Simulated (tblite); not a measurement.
## C$_{5}$H$_{15}$ClSi$_{2}$: geometry relaxation

The run: geometry relaxation of C$_{5}$H$_{15}$ClSi$_{2}$, SMILES C[Si](C)(C)[Si](C)(C)Cl. Method and program: GFN2-xTB geometry optimisation, gas phase (tblite 0.8.0).

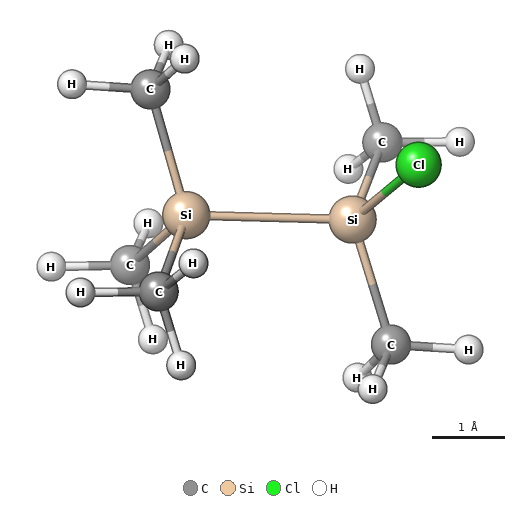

*The structure as given in the input (ball-and-stick view, seen at a tilt).*

Summary:

| quantity | value |
| --- | --- |
| outcome | converged |
| total energy | −717.6833 eV |
| hardware | 1 CPU thread, shared host |
| wall time | 0.96 s |
| peak memory | 0.17 GiB |

Input file:
```
{"job": {"xc": "GFN2-xTB", "basis": "xTB", "kind": "relax"}, "charge": 0, "multiplicity": 1}
C     -1.947200     0.949300    -1.103200
Si    -0.969900    -0.007300     0.132100
C     -1.495900     0.372800     1.881900
C     -1.069200    -1.831800    -0.204100
Si     1.277600     0.618900    -0.067800
C      1.820400     0.277600    -1.810000
C      2.277700    -0.295600     1.175900
Cl     1.443200     2.639100     0.294000
H     -1.613900     0.743900    -2.122000
H     -3.020100     0.685800    -1.037400
H     -1.874600     2.027600    -0.930300
H     -0.906700    -0.170800     2.614500
H     -2.556500     0.094800     2.040700
H     -1.410600     1.445000     2.090500
H     -0.463700    -2.400100     0.516300
H     -2.103800    -2.189600    -0.095000
H     -0.719400    -2.073300    -1.202400
H      2.869400     0.562900    -1.954100
H      1.743000    -0.783300    -2.042200
H      1.229500     0.832900    -2.530000
H      1.936900    -0.076800     2.203000
H      3.334000    -0.022200     1.118700
H      2.214900    -1.372900     1.041200
```

The first line tells a small driver script what to run in tblite; the rest is the geometry in Å.

Run as:
```bash
OMP_NUM_THREADS=1 python <driver script> task.json out
```

Log:
```
step      E/eV     max force
  0    -717.38954    1.837
  1    -717.54712    0.519
  2    -717.56519    0.255
  3    -717.57863    0.295
  4    -717.59867    0.539
  5    -717.61811    0.572
  6    -717.63219    0.394
  7    -717.63935    0.167
  8    -717.64216    0.127
  9    -717.64414    0.145
 10    -717.64682    0.146
 11    -717.64912    0.113
 12    -717.65089    0.091
 13    -717.65260    0.082
 14    -717.65507    0.154
 15    -717.65855    0.200
 16    -717.66232    0.213
 17    -717.66503    0.157
 18    -717.66681    0.079
 19    -717.66856    0.126
 20    -717.67043    0.154
 21    -717.67200    0.130
 22    -717.67313    0.106
 23    -717.67395    0.060
 24    -717.67460    0.091
 25    -717.67529    0.108
 26    -717.67604    0.083
 27    -717.67674    0.060
 28    -717.67739    0.058
 29    -717.67800    0.097
 30    -717.67857    0.108
 31    -717.67907    0.081
 32    -717.67955    0.042
 33    -717.68009    0.061
 34    -717.68069    0.075
 35    -717.68123    0.082
 36    -717.68156    0.053
 37    -717.68170    0.027
 38    -717.68170    0.027
 39    -717.68173    0.020
 40    -717.68182    0.012
 41    -717.68185    0.014
 42    -717.68196    0.023
 43    -717.68207    0.026
 44    -717.68221    0.030
 45    -717.68234    0.025
 46    -717.68244    0.017
 47    -717.68251    0.016
 48    -717.68255    0.016
 49    -717.68258    0.018
 50    -717.68262    0.016
 51    -717.68266    0.015
 52    -717.68270    0.020
 53    -717.68273    0.021
 54    -717.68276    0.016
 55    -717.68278    0.011
 56    -717.68280    0.011
 57    -717.68282    0.020
 58    -717.68285    0.027
 59    -717.68290    0.030
 60    -717.68295    0.023
 61    -717.68298    0.015
 62    -717.68300    0.012
 63    -717.68302    0.011
 64    -717.68303    0.007
 65    -717.68303    0.005
 66    -717.68304    0.007
 67    -717.68304    0.011
 68    -717.68306    0.012
 69    -717.68307    0.012
 70    -717.68309    0.013
 71    -717.68312    0.013
 72    -717.68315    0.015
 73    -717.68318    0.011
 74    -717.68320    0.009
 75    -717.68321    0.009
 76    -717.68322    0.008
 77    -717.68323    0.009
 78    -717.68324    0.009
 79    -717.68325    0.007
 80    -717.68325    0.006
 81    -717.68326    0.009
 82    -717.68326    0.008
 83    -717.68327    0.005
 84    -717.68327    0.004
```

Trajectory as extended XYZ (Å, eV, eV/Å), 5 of the 12 frames kept, from step=0 to step=84:
```
23
Properties=species:S:1:pos:R:3:forces:R:3 step=0 energy=-717.38954
C    -1.9472    0.9493   -1.1032   -1.3740   0.6540  -0.8120
Si   -0.9699   -0.0073    0.1321    1.5370   0.3420   0.3710
C    -1.4959    0.3728    1.8819   -1.0360   0.2170   0.7760
C    -1.0692   -1.8318   -0.2041   -0.3770  -1.2300   0.2680
Si    1.2776    0.6189   -0.0678   -1.6240   0.8580   0.0350
C     1.8204    0.2776   -1.8100    0.8850  -0.1370  -0.8250
C     2.2777   -0.2956    1.1759    0.9770  -0.5020   1.3240
Cl    1.4432    2.6391    0.2940    0.1490  -0.0710  -0.0320
H    -1.6139    0.7439   -2.1220   -0.1440   0.1030   0.1470
H    -3.0201    0.6858   -1.0374    0.4730   0.2030  -0.1960
H    -1.8746    2.0276   -0.9303   -0.0040  -0.2690  -0.1140
H    -0.9067   -0.1708    2.6145   -0.0310   0.0770   0.0040
H    -2.5565    0.0948    2.0407    0.5380   0.1780   0.0520
H    -1.4106    1.4450    2.0905    0.0010  -0.3370   0.0270
H    -0.4637   -2.4001    0.5163   -0.2080   0.1500  -0.3220
H    -2.1038   -2.1896   -0.0950    0.3970  -0.0110  -0.1670
H    -0.7194   -2.0733   -1.2024   -0.0800  -0.1070   0.0300
H     2.8694    0.5629   -1.9541   -0.2130  -0.0740  -0.1270
H     1.7430   -0.7833   -2.0422   -0.0210   0.1220  -0.0470
H     1.2295    0.8329   -2.5300    0.0080  -0.0310  -0.0570
H     1.9369   -0.0768    2.2030    0.2150  -0.1020  -0.4660
H     3.3340   -0.0222    1.1187   -0.0710  -0.0960   0.1320
H     2.2149   -1.3729    1.0412    0.0030   0.0640  -0.0020
23
Properties=species:S:1:pos:R:3:forces:R:3 step=22 energy=-717.67313
C    -2.0581    0.9597   -1.1165    0.0150  -0.0100   0.0090
Si   -0.9793    0.0178    0.1500   -0.0070   0.0090   0.0170
C    -1.5975    0.3722    1.9237   -0.0020   0.0080   0.0170
C    -1.1294   -1.8601   -0.1881    0.0080   0.0320   0.0000
Si    1.2776    0.6172   -0.0738    0.0410   0.0400   0.0050
C     1.9231    0.2869   -1.8429    0.0000   0.0090   0.0220
C     2.3817   -0.2957    1.1929   -0.0040   0.0190  -0.0160
Cl    1.6381    2.6252    0.2551   -0.0580  -0.0880  -0.0060
H    -1.7287    0.7449   -2.1294   -0.0290   0.0180  -0.0040
H    -3.1098    0.6937   -1.0512    0.0250   0.0030   0.0200
H    -1.9770    2.0326   -0.9668   -0.0230  -0.0140  -0.0130
H    -1.0091   -0.1770    2.6530    0.0010  -0.0090   0.0110
H    -2.6372    0.0957    2.0730   -0.0080  -0.0080  -0.0450
H    -1.5029    1.4274    2.1613   -0.0060   0.0160   0.0010
H    -0.5231   -2.4273    0.5125   -0.0270  -0.0180  -0.0250
H    -2.1519   -2.2170   -0.1014    0.0220   0.0310   0.0090
H    -0.7846   -2.0985   -1.1902   -0.0100  -0.0310   0.0150
H     2.9619    0.5867   -1.9565   -0.0130  -0.0120  -0.0140
H     1.8491   -0.7643   -2.1059    0.0080   0.0200   0.0210
H     1.3384    0.8483   -2.5671    0.0390  -0.0130  -0.0150
H     2.0586   -0.0695    2.2058    0.0380  -0.0170  -0.0070
H     3.4241    0.0011    1.1075   -0.0090  -0.0160   0.0100
H     2.3312   -1.3732    1.0650   -0.0010   0.0320  -0.0130
23
Properties=species:S:1:pos:R:3:forces:R:3 step=45 energy=-717.68234
C    -2.0727    0.9553   -1.0988    0.0010  -0.0050   0.0080
Si   -0.9662    0.0225    0.1514    0.0050  -0.0050  -0.0150
C    -1.6184    0.3743    1.9142    0.0070  -0.0040  -0.0240
C    -1.1496   -1.8522   -0.1837   -0.0020   0.0010   0.0020
Si    1.2911    0.6171   -0.0760    0.0000   0.0230   0.0030
C     1.9646    0.2876   -1.8345    0.0070  -0.0070   0.0010
C     2.4188   -0.2895    1.1732    0.0020  -0.0030  -0.0080
Cl    1.5909    2.6262    0.2635   -0.0140  -0.0140   0.0000
H    -1.7778    0.7431   -2.1225   -0.0010   0.0040   0.0060
H    -3.1171    0.6742   -0.9954   -0.0050   0.0040  -0.0030
H    -2.0070    2.0298   -0.9555    0.0050  -0.0040  -0.0020
H    -1.0557   -0.1808    2.6594   -0.0150   0.0120   0.0020
H    -2.6636    0.0946    2.0161    0.0080   0.0090   0.0150
H    -1.5340    1.4295    2.1575   -0.0030  -0.0120   0.0090
H    -0.5608   -2.4387    0.5150   -0.0010  -0.0040   0.0010
H    -2.1823   -2.1737   -0.0881   -0.0050  -0.0010   0.0020
H    -0.8207   -2.1111   -1.1856    0.0000   0.0030   0.0000
H     3.0074    0.5782   -1.9295    0.0120   0.0080   0.0060
H     1.8937   -0.7655   -2.0875   -0.0020  -0.0150  -0.0010
H     1.4045    0.8417   -2.5823   -0.0040   0.0060   0.0120
H     2.1242   -0.0764    2.1969   -0.0030   0.0090  -0.0070
H     3.4593    0.0057    1.0667    0.0070   0.0050  -0.0020
H     2.3666   -1.3648    1.0354    0.0010  -0.0110  -0.0030
23
Properties=species:S:1:pos:R:3:forces:R:3 step=61 energy=-717.68298
C    -2.0725    0.9563   -1.0971   -0.0020  -0.0010  -0.0010
Si   -0.9710    0.0133    0.1490    0.0060   0.0050   0.0010
C    -1.6176    0.3761    1.9112   -0.0020   0.0000   0.0050
C    -1.1567   -1.8607   -0.1837   -0.0030  -0.0020  -0.0020
Si    1.2843    0.6135   -0.0759    0.0140   0.0040  -0.0010
C     1.9718    0.2874   -1.8293    0.0020  -0.0020   0.0010
C     2.4241   -0.2871    1.1665   -0.0010  -0.0010  -0.0030
Cl    1.5544    2.6247    0.2694    0.0010  -0.0030  -0.0010
H    -1.7812    0.7454   -2.1218    0.0040  -0.0010  -0.0030
H    -3.1200    0.6868   -0.9945   -0.0060  -0.0020   0.0040
H    -1.9948    2.0294   -0.9503    0.0020   0.0020  -0.0020
H    -1.0589   -0.1779    2.6598    0.0030  -0.0070   0.0020
H    -2.6644    0.1066    2.0204   -0.0070  -0.0020  -0.0020
H    -1.5247    1.4310    2.1510    0.0020   0.0060  -0.0020
H    -0.5681   -2.4479    0.5145   -0.0030  -0.0010   0.0050
H    -2.1897   -2.1808   -0.0885   -0.0070  -0.0040   0.0030
H    -0.8276   -2.1194   -1.1854    0.0000  -0.0010  -0.0070
H     3.0154    0.5787   -1.9154   -0.0010   0.0090   0.0030
H     1.9039   -0.7660   -2.0831   -0.0040  -0.0020  -0.0050
H     1.4158    0.8427   -2.5793    0.0040  -0.0020   0.0010
H     2.1348   -0.0736    2.1916    0.0040   0.0000  -0.0020
H     3.4631    0.0113    1.0522   -0.0030   0.0070   0.0010
H     2.3749   -1.3629    1.0288   -0.0010  -0.0030   0.0050
23
Properties=species:S:1:pos:R:3:forces:R:3 step=84 energy=-717.68327
C    -2.0719    0.9535   -1.0968    0.0020  -0.0010   0.0010
Si   -0.9713    0.0069    0.1480    0.0020   0.0000   0.0010
C    -1.6172    0.3738    1.9102    0.0000  -0.0010   0.0000
C    -1.1724   -1.8663   -0.1827   -0.0020   0.0030   0.0000
Si    1.2858    0.6060   -0.0775    0.0020   0.0010  -0.0020
C     1.9802    0.2917   -1.8305   -0.0010   0.0000  -0.0010
C     2.4324   -0.2833    1.1668   -0.0010   0.0000   0.0000
Cl    1.5449    2.6191    0.2694   -0.0010   0.0000   0.0000
H    -1.7880    0.7356   -2.1223    0.0000   0.0000   0.0010
H    -3.1211    0.6931   -0.9866    0.0010   0.0000   0.0010
H    -1.9844    2.0267   -0.9552    0.0010  -0.0010  -0.0030
H    -1.0657   -0.1872    2.6591    0.0010  -0.0010  -0.0010
H    -2.6671    0.1148    2.0165    0.0000   0.0000  -0.0010
H    -1.5142    1.4277    2.1513    0.0030  -0.0010  -0.0010
H    -0.5890   -2.4582    0.5162   -0.0020   0.0020  -0.0020
H    -2.2085   -2.1763   -0.0852    0.0010  -0.0020   0.0000
H    -0.8474   -2.1293   -1.1848   -0.0010  -0.0010   0.0020
H     3.0223    0.5911   -1.9096   -0.0010   0.0000   0.0000
H     1.9190   -0.7598   -2.0934    0.0000  -0.0010   0.0030
H     1.4248    0.8495   -2.5791   -0.0020   0.0010   0.0010
H     2.1438   -0.0663    2.1913   -0.0010   0.0010   0.0010
H     3.4685    0.0243    1.0492   -0.0010  -0.0010   0.0000
H     2.3919   -1.3603    1.0359    0.0000   0.0010  -0.0020
```

Hardware used: one thread of Arm Neoverse V1. The machine was shared with other jobs.
